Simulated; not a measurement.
## Electronic structure of C₂H₃AlF₂ (SMILES FC(F)=[CH][AlH2]) in real space

| atom | x (Å) | y (Å) | z (Å) |
| --- | --- | --- | --- |
| F | 1.3377 | -0.2382 | 2.2254 |
| C | 0.6666 | -0.4296 | 1.1108 |
| F | 0.5237 | -1.7242 | 0.9345 |
| C | 0.2111 | 0.5136 | 0.3023 |
| Al | -0.7688 | 0.1766 | -1.3230 |
| H | 0.4421 | 1.5192 | 0.6405 |
| H | -1.2405 | 1.4315 | -2.1670 |
| H | -1.0798 | -1.3060 | -1.7793 |

Geometry: PBE0-D4/def2-TZVP.

Method: RKS PBE0-D4/def2-TZVPP.

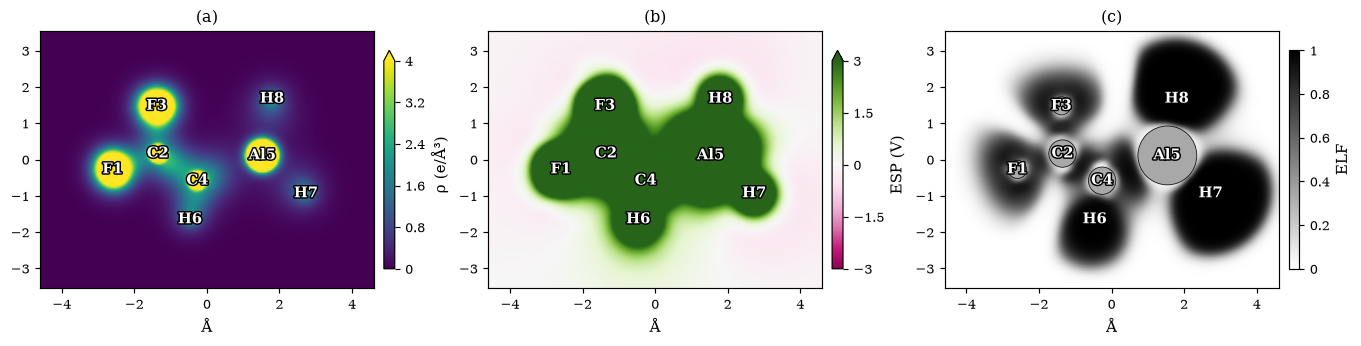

Figure 1. (a) total electron density; (b) electrostatic potential; (c) ELF on the molecular plane. Grey discs cover the atomic cores in the ELF map.

> What does the map show?

Atoms in the plane: F, C, Al and H.
C–F (1.31 Å): ρ at the midpoint is about 2.5 e/Å³; the ELF peaks at about 0.85 between the atoms, as expected for a polar covalent bond.
C–C (1.32 Å): the density is about 2.4 e/Å³ at the midpoint; the ELF peaks at about 0.90 between the atoms (a short, multiple covalent bond).
C–Al (1.93 Å): ρ at the midpoint is about 0.73 e/Å³; the ELF peaks at about 0.95 between the atoms; a shared but strongly polarised pair.
C–H (1.09 Å): ρ is about 2 e/Å³ halfway; the ELF climbs to about 1 towards the hydrogen, as it does in any bond to H: a covalent bond by its length.
Al–H (1.58 Å): ρ at the midpoint is about 0.57 e/Å³; the ELF climbs to about 1 towards the hydrogen.
The ELF also peaks beside F1 and F3, away from the bonds: lone-pair regions.
In this plane, outside the dense part of the molecule, the potential is most negative (−0.5 V) near H8.

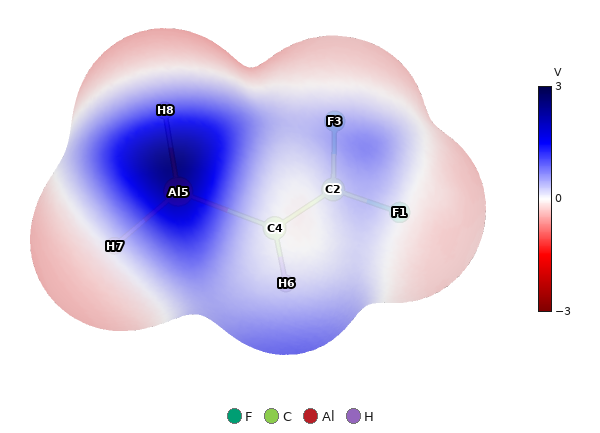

Figure 2. The molecular electrostatic potential painted on the density surface at 0.001 e/bohr³, seen at a tilt; the colour scale runs from red (negative) to blue (positive).

> Where is the surface potential most negative and most positive?

The most negative region (about −0.5 V, or −12 kcal/mol for a unit charge) lies over F3 and H8, the most positive (about +2.5 V, or +58 kcal/mol for a unit charge) over Al5.

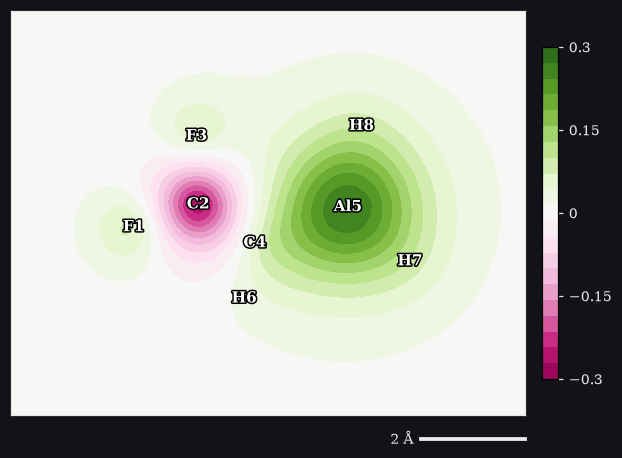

Figure 3. The LUMO on a plane 0.8 Å above the molecular plane (values in Å⁻³ᐟ²; the overall sign is arbitrary).

> What is the character of this orbital?

Its weight (Hirshfeld) is mainly on Al5 (about 65 %), C2 (about 10 %) and C4 (about 10 %); it changes sign across the molecular plane (π type); π-antibonding (a node) across C2–C4. Its energy is −1.74 eV.

Cost: the PBE0-D4/def2-TZVPP single point behind this (8 atoms in its input) took 3.3 s on 2 threads of Arm Neoverse V1. Command: `dft run in.yaml --threads 2 --pin off --events-out ev --progress --plain --max-ram 4352MiB`. The host was shared, so the time is rough. The program was a development build.
